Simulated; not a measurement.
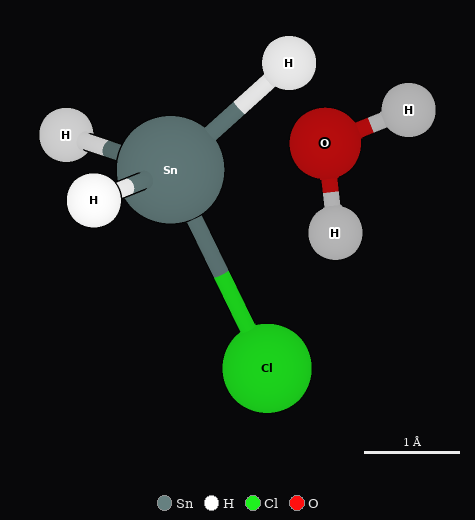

Fig. 1: The starting structure (ball-and-stick view, seen at a tilt). Sticks mark near contacts.

# Nudged elastic band of SnH5ClO

- system: SnH5ClO
- method: RHF/def2-SVP

The run did not end well. One setting was made poor on purpose. It belongs to a series of runs on one base structure; here: band between the two ends.

**The input**
```yaml
crystal:
  periodic: [false, false, false]
  atoms:
    - { symbol: Sn, position_ang: [-0.282724, -0.29059, -0.083539] }
    - { symbol: H, position_ang: [-0.422194, -0.587545, 1.580872] }
    - { symbol: Cl, position_ang: [2.037333, -0.380427, -0.6316] }
    - { symbol: H, position_ang: [-0.876515, 1.20139, -0.620389] }
    - { symbol: H, position_ang: [-0.947883, -1.581854, -0.981147] }
    - { symbol: O, position_ang: [1.278979, 2.051311, 1.475578] }
    - { symbol: H, position_ang: [2.035663, 1.834401, 0.948265] }
    - { symbol: H, position_ang: [1.546439, 1.901115, 2.370059] }
basis:
  gaussian: { orbitals: def2-SVP }
hamiltonian:
  xc: hf
neb:
  order_check: false
  images: 7
  f_tol: 0.05
  max_iterations: 6
  final_atoms:
    - { symbol: Sn, position_ang: [0.33753162, 0.06807667, -0.74499377] }
    - { symbol: H, position_ang: [-0.23068408, 1.28325812, 3.91487318] }
    - { symbol: Cl, position_ang: [1.99108504, -0.02265857, -2.42115569] }
    - { symbol: H, position_ang: [-0.79868029, 1.22503502, -1.24326627] }
    - { symbol: H, position_ang: [-0.22210711, -1.49840973, -0.44209218] }
    - { symbol: O, position_ang: [1.24080814, 0.66024614, 0.8865913] }
    - { symbol: H, position_ang: [1.92015345, 1.31497236, 0.82648536] }
    - { symbol: H, position_ang: [0.13099123, 1.117281, 3.28165706] }
  initial_path:
    images:
      - { positions_ang: [[-0.282724, -0.29059, -0.083539], [-0.422194, -0.587545, 1.580872], [2.037333, -0.380427, -0.6316], [-0.876515, 1.20139, -0.620389], [-0.947883, -1.581854, -0.981147], [1.278979, 2.051311, 1.475578], [2.035663, 1.834401, 0.948265], [1.546439, 1.901115, 2.370059]] }
      - { positions_ang: [[-0.2137185, -0.2177645, -0.06101049], [-0.31561788, -0.43671179, 1.70977717], [2.09341094, -0.29110544, -0.67558004], [-0.86186882, 1.25673367, -0.61001899], [-0.92101113, -1.54055843, -0.87543778], [1.25832737, 1.98441518, 1.28171271], [2.0201657, 1.74278546, 1.02679764], [1.30941032, 1.65000686, 2.26185877]] }
      - { positions_ang: [[-0.144713, -0.14493901, -0.03848199], [-0.20904176, -0.28587857, 1.83868234], [2.14948888, -0.20178389, -0.71956007], [-0.84722263, 1.31207734, -0.59964897], [-0.89413925, -1.49926287, -0.76972855], [1.23767574, 1.91751936, 1.08784741], [2.00466839, 1.65116992, 1.10533028], [1.07238164, 1.39889871, 2.15365855]] }
      - { positions_ang: [[-0.07570751, -0.07211351, -0.01595348], [-0.10246564, -0.13504536, 1.96758751], [2.20556683, -0.11246233, -0.76354011], [-0.83257645, 1.36742101, -0.58927896], [-0.86726738, -1.4579673, -0.66401933], [1.21702411, 1.85062355, 0.89398212], [1.98917109, 1.55955437, 1.18386292], [0.83535295, 1.14779057, 2.04545832]] }
      - { positions_ang: [[-0.00670201, 0.00071198, 0.00657503], [0.00411048, 0.01578785, 2.09649268], [2.26164477, -0.02314077, -0.80752014], [-0.81793026, 1.42276469, -0.57890894], [-0.84039551, -1.41667173, -0.5583101], [1.19637248, 1.78372773, 0.70011683], [1.97367378, 1.46793883, 1.26239555], [0.59832427, 0.89668242, 1.93725809]] }
      - { positions_ang: [[0.0793564, 0.01755315, -0.18131717], [-0.05458816, 0.33265542, 2.55108781], [2.19400484, -0.02302022, -1.21092903], [-0.81311777, 1.37333227, -0.74499828], [-0.68582341, -1.43710623, -0.52925562], [1.2074814, 1.50285733, 0.74673545], [1.9602937, 1.42969721, 1.15341801], [0.48149101, 0.95183207, 2.27335783]] }
      - { positions_ang: [[0.16541481, 0.03439432, -0.36920937], [-0.1132868, 0.64952299, 3.00568293], [2.12636491, -0.02289967, -1.61433791], [-0.80830528, 1.32389985, -0.91108761], [-0.53125131, -1.45754073, -0.50020114], [1.21859031, 1.22198694, 0.79335407], [1.94691362, 1.3914556, 1.04444046], [0.36465775, 1.00698171, 2.60945758]] }
      - { positions_ang: [[0.25147322, 0.0512355, -0.55710157], [-0.17198544, 0.96639055, 3.46027806], [2.05872497, -0.02277912, -2.0177468], [-0.80349279, 1.27446744, -1.07717694], [-0.37667921, -1.47797523, -0.47114666], [1.22969922, 0.94111654, 0.83997268], [1.93353354, 1.35321398, 0.93546291], [0.24782449, 1.06213135, 2.94555732]] }
      - { positions_ang: [[0.33753162, 0.06807667, -0.74499377], [-0.23068408, 1.28325812, 3.91487318], [1.99108504, -0.02265857, -2.42115569], [-0.79868029, 1.22503502, -1.24326627], [-0.22210711, -1.49840973, -0.44209218], [1.24080814, 0.66024614, 0.8865913], [1.92015345, 1.31497236, 0.82648536], [0.13099123, 1.117281, 3.28165706]] }
```

Hardware: 1 thread of Intel Xeon @ 2.50GHz (Skylake/Cascade Lake), 16 GiB of memory available, shared host.

Launch command:
```bash
dft run input.yaml --threads 1 --pin off --max-ram 2048MiB --backend cpu --events-out ev --progress --plain --runs-dir out
```

**What the program printed**
```
Engine: dft, x86_64-unknown-linux-gnu
Functional definition: HF
  exchange = exact_x
  correlation = 0
956 factors; integrals over basis functions are off by at most 4.4e-4 eV
mean field evaluation 1: about -20418.1380 eV, gradient 3.2e1 eV
mean field evaluation 2: about -20418.1427 eV, gradient 3.2e1 eV
mean field evaluation 4: about -20420.3914 eV, gradient 2.1e0 eV
mean field evaluation 8: about -20420.4075 eV, gradient 6.5e-5 eV
mean field -20420.40753141 eV, -750.4361353301 hartree, gradient 7.9e-6 eV, S^2 0.000000; 0 other end points of the search recorded, 0 dependent functions left out
the calculation of the forces begins
reference -20420.40753141 eV, -750.4361353301 hartree; 26, 26 occupied and 57, 57 virtual orbitals, 956 factors
957 factors; integrals over basis functions are off by at most 3.2e-4 eV
mean field evaluation 16: about -20419.9507 eV, gradient 7.3e-1 eV
mean field -20419.96138306 eV, -750.4197396806 hartree, gradient 1.1e-5 eV, S^2 0.000000; 0 other end points of the search recorded, 0 dependent functions left out
[... from here on the field's lines of each further geometry are left out, up to the last ...]
NEB iter   1: max|band force component| = 1.673e1 eV/Å  barrier→ = 5.2069 eV  barrier← = 4.7607 eV  Δτ_max = 0.2000 Å  (271 SCF iters)
NEB iter   2: max|band force component| = 3.443e0 eV/Å  barrier→ = 3.9844 eV  barrier← = 3.5382 eV  Δτ_max = 0.2000 Å  (221 SCF iters)
NEB iter   3: max|band force component| = 2.516e0 eV/Å  barrier→ = 2.9079 eV  barrier← = 2.4617 eV  Δτ_max = 0.1031 Å  (198 SCF iters)
NEB iter   4: max|band force component| = 9.988e-1 eV/Å  barrier→ = 2.5205 eV  barrier← = 2.0744 eV  Δτ_max = 0.2000 Å  (181 SCF iters)
NEB iter   5: max|band force component| = 1.094e0 eV/Å  barrier→ = 1.8177 eV  barrier← = 1.3716 eV  Δτ_max = 0.1014 Å  (207 SCF iters)
the calculation of the forces begins
reference -20419.92660661 eV, -750.4184616695 hartree; 26, 26 occupied and 57, 57 virtual orbitals, 958 factors
these checks for a lower state are left out or cut short: starts, cluster_reference, orbital_swaps, neighbouring_geometries, increment
958 factors; integrals over basis functions are off by at most 3.1e-4 eV
mean field -20419.95562997 eV, -750.4195282582 hartree, gradient 2.6e-5 eV, S^2 0.000000; 0 other end points of the search recorded, 0 dependent functions left out
the calculation of the forces begins
reference -20419.95562997 eV, -750.4195282582 hartree; 26, 26 occupied and 57, 57 virtual orbitals, 958 factors
NEB iter   6: max|band force component| = 1.026e0 eV/Å  barrier→ = 1.9743 eV  barrier← = 1.5282 eV  Δτ_max = 0.0993 Å  (205 SCF iters)
```

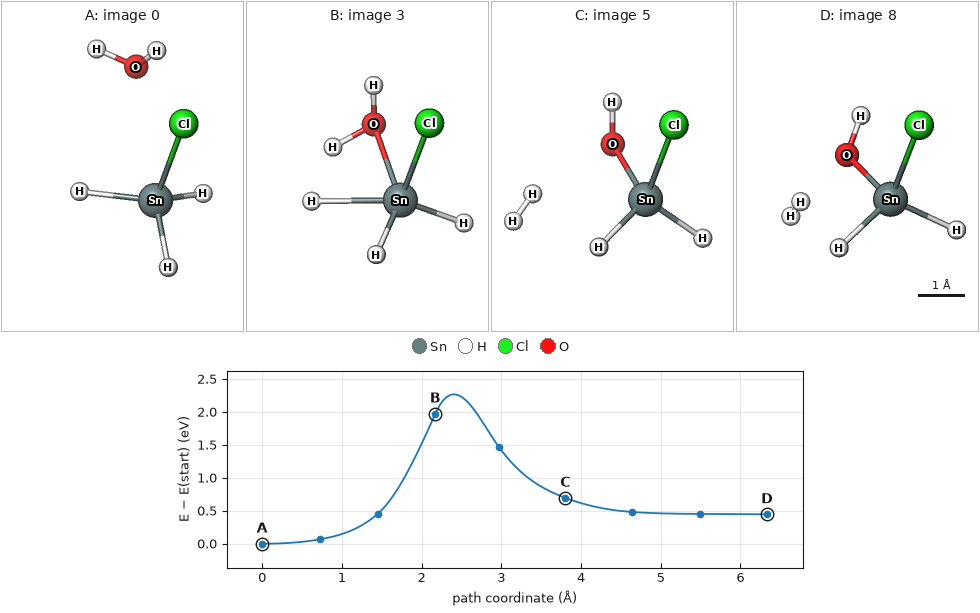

Fig. 2: Images of the last band (counted from 0; ball-and-stick, seen at a tilt) above the energy along the path; the line is a cubic interpolation that uses the forces. The highest image is number 3, 1.974 eV above the start and 1.528 eV above the end; the end lies 0.446 eV above the start. The path is 6.33 Å long. The band had not converged after 6 iterations.

```
Unfinished report: {"positions_ang":[[0.029082648514701527,0.21268536378411834,-0.04837505557998441],[-0.16609522644089075,-0.06975043222362834,2.009353037149708],[2.167089162822345,-0.17067588666865774,-1.1368494065499524],[-0.8674747151773673,1.3796469327113474,-0.9338339421147459],[-0.6114405012554526,-1.3182611964824174,-0.2147452104210191],[1.086978009614542,1.5825695339465793,1.2490150576272807],[2.037477396196998,1.550884231444401,1.1624590873861975],[0.6934812257251239,0.9807024534882572,1.971075422502515]],"unchecked":["starts","cluster_reference","orbital_swaps","neighbouring_geometries","increment"],"mean_field":{"relativity":"none","state":{"energy":{"ev":-20418.433183845355,"hartree":-750.3635793952178},"converged":true,"gradient_ev":7.499716134493257e-6,"stability":{"kind":"minimum","curvature_ev":36.81631472919583},"curvature_floor_ev":0.00030000000000000003,"spin_squared":-1.4210854715202004e-14},"others":[],"fillings":{"estimated":0,"unestimated":0,"tried":0,"untried":0,"excluded_magnetic_sites":0},"n_dropped_functions":0,"n_trapped_functions":0,"passes":{"evaluations":4,"products":22},"factors":{"origin":"Cholesky decomposition","count":958,"bound_ev":0.0009744597992338516},"gradient_stop_ev":0.00009,"reference_kind":"stationary","symmetry":{"irreps":["A"],"axes":[[0.999955474352295,-0.005579146865099183,0.007610678887882447],[0.005450970477595454,0.9998446878667434,0.016759685722200362],[-0.007703001605165901,-0.01671745390040594,0.9998305808992637]],"occupied":[{"A":26},{"A":26}]},"held":{"pivots":956,"left_out":0,"joined":2},"density_repulsion":{"missed_ev":0.000011246005570564047,"excess_ev":7.100169159573918e-10,"most_excess_ev":0.0001404,"are_drawn_again":false,"n_first_factors":958,"energy_change_ev":0.0,"n_dropped_ends":0}},"factors":{"origin":"Cholesky decomposition","count":958,"bound_ev":0.0009744597992338516},"n_frozen":0,"n_occupied":[26,26],"n_virtual":[57,57],"reference":{"ev":-20418.433183845355,"hartree":-750.3635793952178},"total":{"ev":-20418.433183845355,"hartree":-750.3635793952178},"forces_ev_per_angstrom":[[-0.7144027237776083,-0.9641777855397273,0.2377091428928157],[-0.4287128880794192,-0.16705166545413924,-1.3063376108823526],[-0.3614104792962876,0.24021622991335223,0.3278775394831904],[0.2570874602664251,-0.06339802142568716,0.3854731069783198],[-0.24009120514412716,-0.6369905711380329,-0.34652490449689866],[0.32480117674269715,0.2835944263611939,0.9542125032304203],[-0.08766834509933136,0.026195957523182947,0.3644228831076107],[1.2503970043826256,1.2816114297585104,-0.6168326603140825]],"charge_distribution":{"dipole_moment_e_ang":[-0.08655067572155165,0.33764157384466315,0.26553342822741277],"mulliken_charges_e":[0.9979071158777444,-0.36717681628362686,-0.4533732219415185,-0.139430598455494,-0.15210452746750192,-0.38169532347405166,0.23327864555295752,0.2625947261914805],"lowdin_charges_e":[0.3660770954419732,-0.17168801793805621,-0.1150241852528957,-0.09629466493848504,-0.12217468346936977,0.21687354586350516,-0.003487296580766852,-0.07428179312597383]},"n_threads":1,"memory_gib":1.7045454550534487,"seconds":{"hamiltonian":2.490643958,"orbitals":0.0,"second_order":0.0,"solver_start":0.0,"cycles":0.0,"cycle":0.0,"perturbative":0.0,"full_ci_increment":0.0,"forces":0.0}}
this run last wrote the band of iteration 6 to [file]
Error: NEB band did not converge after 6 iterations: max|band force component| = 1.03e0 eV/Å (threshold 5.0e-2); raise `neb.max_iterations` in a new run, which can start from the last band evaluated (`neb.initial_path`, with `crystal.atoms` and `neb.final_atoms` set to its first and last images), add images, or start from endpoints closer to local minima. Where this run's directory can be resumed (`checkpoint.write`), a resume goes on for up to `neb.max_iterations` more; to start a new run from the last band, take its images' positions from the `neb_iteration` event of iteration 6 (`data.images[].positions_ang`), in the event stream of the run that computed that iteration (not this run's, if it was resumed behind it). With `checkpoint.write`, `steps/00-neb/state/checkpoint.json` in the run directory holds the last saved band, under `neb.evaluated.images[].positions_ang` (a band under a hybrid functional on support functions is neither saved nor resumed: `neb.initial_path` says where its path is): check the last entry of `neb.iterations` there, which is earlier than 6 if that iteration was not saved or its write failed. If the band's step has no `state` directory and holds `state.next`, a write was cut short, and the file is under `state.next` instead (behind a loss of power it can be under `state.prev`)
this run wrote the band of iteration 6 to [file] as well, whether or not its events were kept: a new run's `neb.initial_path` can list its `images[].positions_ang`
a run's events are kept only if it was started with --events-out <file>, and are in that file
```

**The last band as extended XYZ (Å, eV, eV/Å)**
```
8
Properties=species:S:1:pos:R:3:forces:R:3 image=0 energy=-20420.40753
Sn   -0.2827   -0.2906   -0.0835    0.0016  -0.0003   0.0000
H    -0.4222   -0.5875    1.5809    0.0003  -0.0007   0.0009
Cl    2.0373   -0.3804   -0.6316   -0.0004   0.0001   0.0006
H    -0.8765    1.2014   -0.6204   -0.0015   0.0011   0.0000
H    -0.9479   -1.5819   -0.9811   -0.0007  -0.0007  -0.0016
O     1.2790    2.0513    1.4756    0.0043  -0.0008   0.0000
H     2.0357    1.8344    0.9483   -0.0007  -0.0010  -0.0032
H     1.5464    1.9011    2.3701   -0.0030   0.0023   0.0033
8
Properties=species:S:1:pos:R:3:forces:R:3 image=1 energy=-20420.34089
Sn   -0.2306   -0.1591   -0.0581    0.1010  -0.0937  -0.1242
H    -0.2928   -0.3269    1.6238   -0.0341   0.0151   0.1289
Cl    2.0452   -0.2907   -0.7652    0.0066  -0.0164   0.0313
H    -0.8944    1.2402   -0.7408   -0.0308  -0.0238   0.0433
H    -0.8760   -1.5930   -0.7099   -0.1178  -0.0423  -0.1553
O     1.2564    1.9601    1.4141    0.0264   0.0383   0.0533
H     2.1213    1.8152    1.0516   -0.0872  -0.0029   0.0488
H     1.2400    1.5020    2.2427    0.1358   0.1259  -0.0260
8
Properties=species:S:1:pos:R:3:forces:R:3 image=2 energy=-20419.95270
Sn   -0.1249    0.0077   -0.0183   -0.1154  -0.2189   0.3209
H    -0.2296   -0.1519    1.7292   -0.1043  -0.0272  -0.5978
Cl    2.0788   -0.1693   -0.9480   -0.0522  -0.0403   0.1839
H    -0.8539    1.3130   -0.8272   -0.0294  -0.1095   0.2159
H    -0.7440   -1.5082   -0.4186   -0.2644  -0.3591  -0.4489
O     1.1881    1.7893    1.3289    0.0089   0.2036   0.2821
H     2.1020    1.6273    1.1440    0.1613   0.0654   0.0126
H     0.9527    1.2399    2.0682    0.3954   0.4860   0.0313
8
Properties=species:S:1:pos:R:3:forces:R:3 image=3 energy=-20418.43318
Sn    0.0291    0.2127   -0.0484   -0.7144  -0.9642   0.2377
H    -0.1661   -0.0698    2.0094   -0.4287  -0.1671  -1.3063
Cl    2.1671   -0.1707   -1.1368   -0.3614   0.2402   0.3279
H    -0.8675    1.3796   -0.9338    0.2571  -0.0634   0.3855
H    -0.6114   -1.3183   -0.2147   -0.2401  -0.6370  -0.3465
O     1.0870    1.5826    1.2490    0.3248   0.2836   0.9542
H     2.0375    1.5509    1.1625   -0.0877   0.0262   0.3644
H     0.6935    0.9807    1.9711    1.2504   1.2816  -0.6168
8
Properties=species:S:1:pos:R:3:forces:R:3 image=4 energy=-20418.94658
Sn    0.2049    0.3759   -0.2135   -0.2530  -0.4455  -0.9981
H    -0.1508   -0.0122    2.3067    0.2703   0.3104   0.5365
Cl    2.2383   -0.2289   -1.2465    0.0936  -0.0257  -0.4340
H    -0.8687    1.4283   -1.0096    0.1464   0.0207  -0.1527
H    -0.5464   -1.1750   -0.0891    0.2796   0.4858   0.4813
O     1.0897    1.5574    1.0723    1.0327   0.8539  -0.0899
H     2.0407    1.6248    1.0150   -0.4345  -0.0062  -0.1316
H     0.3614    0.5776    2.2230   -1.1350  -1.1934   0.7885
8
Properties=species:S:1:pos:R:3:forces:R:3 image=5 energy=-20419.71116
Sn    0.2773    0.3640   -0.3929   -0.0725   0.0035  -0.3065
H    -0.2882    0.1189    2.8187   -0.0411  -0.0119   0.1648
Cl    2.1891   -0.2563   -1.6307   -0.0796   0.0602  -0.2364
H    -0.8522    1.3825   -1.1472    0.1445  -0.0156  -0.2121
H    -0.4069   -1.1228    0.0409    0.0802   0.0336   0.2993
O     1.1519    1.4987    0.9383    0.1594   0.0736   0.0178
H     2.0956    1.5395    0.8725   -0.0065   0.0113   0.0357
H     0.2025    0.6233    2.5584   -0.1843  -0.1548   0.2375
8
Properties=species:S:1:pos:R:3:forces:R:3 image=6 energy=-20419.92661
Sn    0.3135    0.3119   -0.5459   -0.0590   0.0203   0.0217
H    -0.3470    0.3904    3.3297   -0.0157   0.0137   0.0395
Cl    2.0643   -0.2221   -2.0267    0.0084   0.0015  -0.0639
H    -0.8121    1.3161   -1.3133    0.0155   0.0045  -0.0497
H    -0.2808   -1.1542    0.0631    0.0256   0.0196   0.0418
O     1.1941    1.3678    0.8535   -0.0257  -0.0720  -0.1388
H     2.1389    1.3639    0.8321    0.0857   0.0531   0.0760
H     0.0980    0.7740    2.8657   -0.0347  -0.0406   0.0734
8
Properties=species:S:1:pos:R:3:forces:R:3 image=7 energy=-20419.95563
Sn    0.3271    0.2065   -0.6846    0.0034  -0.0181  -0.0047
H    -0.3313    0.8235    3.7832    0.0016   0.0031  -0.0010
Cl    2.0117   -0.1683   -2.2907   -0.0038   0.0106   0.0184
H    -0.8197    1.2556   -1.3551   -0.0013   0.0151  -0.0123
H    -0.2310   -1.3033   -0.1569    0.0059  -0.0085  -0.0021
O     1.2033    1.1157    0.8102    0.0619   0.0249   0.0084
H     2.1377    1.2650    0.7860   -0.0667  -0.0266  -0.0233
H     0.0714    0.9531    3.1661   -0.0010  -0.0005   0.0166
8
Properties=species:S:1:pos:R:3:forces:R:3 image=8 energy=-20419.96138
Sn    0.3375    0.0681   -0.7450    0.0041   0.0033   0.0021
H    -0.2307    1.2833    3.9149    0.0009   0.0010   0.0024
Cl    1.9911   -0.0227   -2.4212    0.0006  -0.0001   0.0028
H    -0.7987    1.2250   -1.2433   -0.0017  -0.0003  -0.0019
H    -0.2221   -1.4984   -0.4421   -0.0014  -0.0019  -0.0017
O     1.2408    0.6602    0.8866   -0.0039  -0.0038  -0.0023
H     1.9202    1.3150    0.8265    0.0005   0.0020  -0.0014
H     0.1310    1.1173    3.2817    0.0009  -0.0003   0.0000
```

**Outcome**

| quantity | value |
| --- | --- |
| outcome | not converged |
| highest image above the start (band not converged) | 1.974 eV |
| highest image above the end | 1.528 eV |
| wall time | 1.9 min |
| peak memory | 0.18 GiB |

**What went wrong**

The run did not converge: “NEB band did not converge after 6 iterations: max|band force component| = 1.03e0 eV/Å (threshold 5.0e-2); raise `neb.max_iterations` in a new run, which can start from the last band evaluated (`neb.initial_path`, with `crystal.atoms` and `neb.final_atoms` set to its first and last images), add images, or start from endpoints closer to local minima …” Its last values aren't those of a finished run. A deliberately poor setting: few iterations.
